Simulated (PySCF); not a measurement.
**C$_{7}$H$_{6}$BF$_{2}$N: density, localisation and related maps**

```
atom    x (Å)    y (Å)    z (Å)
   C  -3.0031   0.5819   0.6357
   N  -2.1412   1.0854  -0.1231
   C  -0.8021   0.7416  -0.0979
   C   0.1509   1.7625  -0.1283
   C   1.4962   1.4526  -0.1683
   C   1.9109   0.1331  -0.2093
   C   0.9769  -0.9091  -0.2067
   B   1.4316  -2.3921  -0.2637
   F   2.6997  -2.7584  -0.3116
   F   0.5834  -3.4059  -0.2607
   C  -0.3806  -0.5852  -0.1422
   H  -4.0337   0.8792   0.5047
   H  -2.7855  -0.1261   1.4405
   H  -0.1831   2.7883  -0.0983
   H   2.2273   2.2468  -0.1770
   H   2.9624  -0.1064  -0.2497
   H  -1.1171  -1.3760  -0.1541
```

Geometry: GFN2-xTB.

Theory: PBE0/pcSseg-1, SCF density, gas phase, non-relativistic in PySCF.

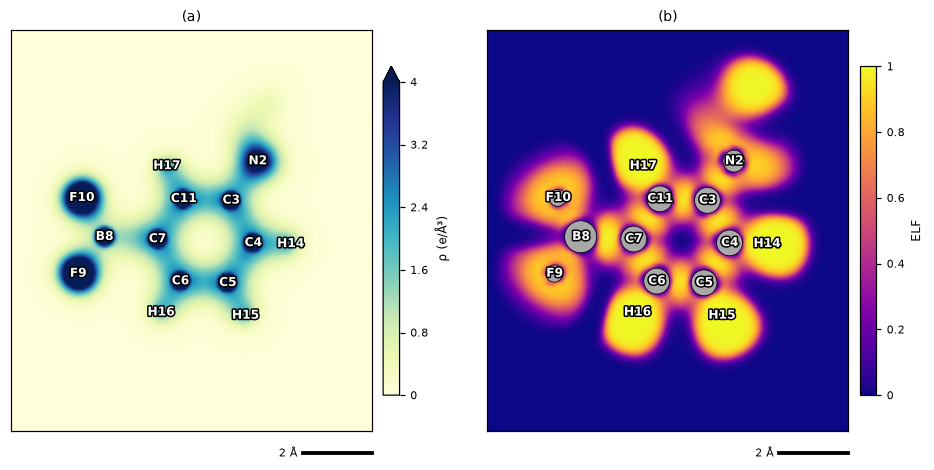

Figure 1. (a) total electron density; (b) electron localisation function on the plane of atoms C3, C4 and C5. Grey discs cover the atomic cores in the ELF map.

Question: What does the map show?

Answer: Atoms in the plane: N, C, B, F and H.
B–F (1.32 Å): ρ at the midpoint is about 2.2 e/Å³; the ELF peaks at about 0.85 between the atoms (a polar covalent bond).
C–C (1.38 Å): the density is about 2.1 e/Å³ at the midpoint; the ELF peaks at about 0.95 between the atoms; localised, covalent bonding.
C–B (1.55 Å): ρ is about 1.5 e/Å³ halfway; the ELF peaks at about 1 between the atoms: a shared electron pair.
C–H (1.08 Å): ρ is about 2.1 e/Å³ halfway; the ELF climbs to about 1 towards the hydrogen, as it does in any bond to H: a covalent bond by its length.
C–N (1.38 Å): ρ at the midpoint is about 2.2 e/Å³; the ELF peaks at about 0.95 between the atoms (localised, covalent bonding).
The ELF also peaks beside F9, F10 and N2, away from the bonds: lone-pair regions.

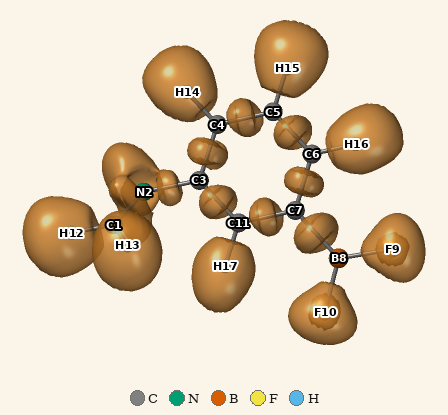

Figure 2. Isosurface of the ELF at 0.75 (orange), seen across its widest extent. Only the valence region is drawn (cores and ρ < 0.01 e/Å³ removed).

Question: Where are the electrons localised?

Answer: The ELF exceeds this value in one region between bonded B–C atoms (shared pairs), six regions between bonded C–C atoms (shared pairs), six regions around hydrogen nuclei, two regions on F in which the atom's valence shell and bonds are merged and one region on N in which the atom's valence shell and bonds are merged. Profiles from the grid: C–N (1.25 Å): the ELF peaks at about 0.90 between the atoms (a multiple bond).

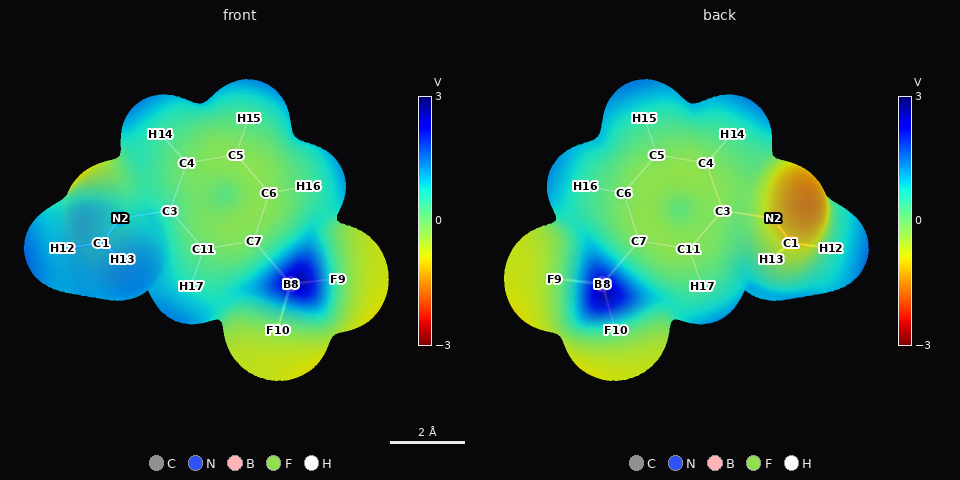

Figure 3. The molecular electrostatic potential painted on the density surface at 0.004 e/bohr³, seen from the front and from behind; the colour scale runs from red (negative) to blue (positive).

Question: Which sites attract a positive test charge, and which a negative one?

Answer: A positive charge is drawn to the negative regions and a negative charge to the positive ones. The most negative region (about −1.6 V) lies over N2, the most positive (about +2.4 V) over B8. N2 is a likely acceptor of a hydrogen bond.

Question: What dipole moment does the calculation give?

Answer: Its dipole moment is 2.21 D.

Cost: the PBE0/pcSseg-1 NMR shielding run behind this (17 atoms in its input) took 2.5 min of wall time on one thread of Intel Xeon at 2.5 GHz, with a peak memory of 1 GiB. The host was shared with other jobs, which can slow a run.
